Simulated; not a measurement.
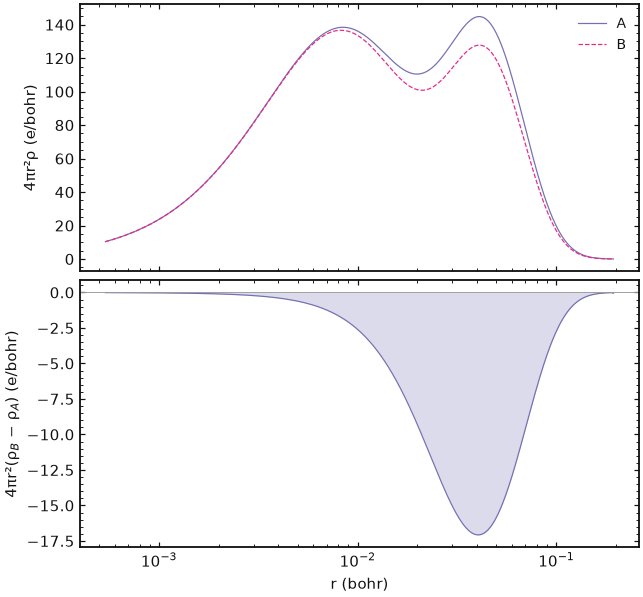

Two charge states of neptunium were computed: Np⁸³⁺ in [Ne]; Np⁸⁴⁺ in [He] 2s2 2p5 (open shells shared over both j by 2j + 1). Computed with the in-house radial solver: Dirac Kohn-Sham, BLYP, spin-unpolarised, spherical densities, point nucleus.

The plot shows both radial densities and the radial density of run B less that of run A; on the logarithmic r axis, areas aren't charges.

Q: Assign A and B and describe the change of the density.

Answer: A is Np⁸³⁺ in [Ne]; B is Np⁸⁴⁺ in [He] 2s2 2p5 (open shells shared over both j by 2j + 1). B holds hardly more charge than A anywhere and 1.0 electrons fewer where it is negative (most at r = 0.041 bohr), a net change of −1. The energy of B less that of A is 27.34 keV.

Two timed runs behind this took 0.06 s of wall time each, on one thread (processor not recorded).
